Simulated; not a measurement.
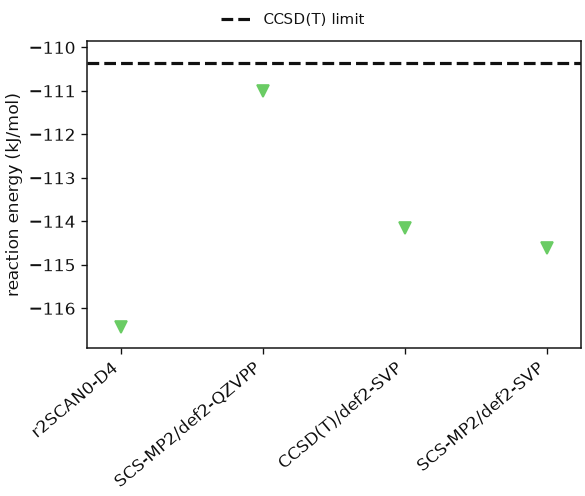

Electronic reaction energy of ScNH₃OCl ([NH2][Sc]([OH])[Cl]) + HCl (Cl) → ScHOCl₂ ([OH][Sc]([Cl])[Cl]) + NH₃ (N) (SMILES in brackets) at several levels (functionals in def2-TZVPP unless a basis is named), isolated molecules at PBE0-D4 triple-zeta geometries, minima by their frequencies, no zero-point or thermal terms. The line is frozen-core CCSD(T) at the basis limit (MP2 extrapolated from triple and quadruple zeta, plus CCSD(T) less MP2 in a smaller set). The distance of SCS-MP2/def2-QZVPP, CCSD(T)/def2-SVP and SCS-MP2/def2-SVP to the limit includes basis error.

Q: What do zero-point energy and temperature add?

A: Zero-point change 10.8 kJ/mol; at 298.15 K and 1 bar the CCSD(T) limit plus thermal terms gives an enthalpy of reaction of −99.7 and a free energy of −99.9 kJ/mol (harmonic PBE0-D4 modes, ideal gas).

Q: Give the values.

A:
```
             level  kJ/mol  less CCSD(T) limit
        r2SCAN0-D4  −116.4                −6.1
SCS-MP2/def2-QZVPP  −111.0                −0.6
  CCSD(T)/def2-SVP  −114.2                −3.8
  SCS-MP2/def2-SVP  −114.6                −4.3
     CCSD(T) limit  −110.3                 0.0
```

Caveats: no scalar relativity up to krypton; outer-core shells are correlated without core-valence functions, which makes the correlated values less sure.
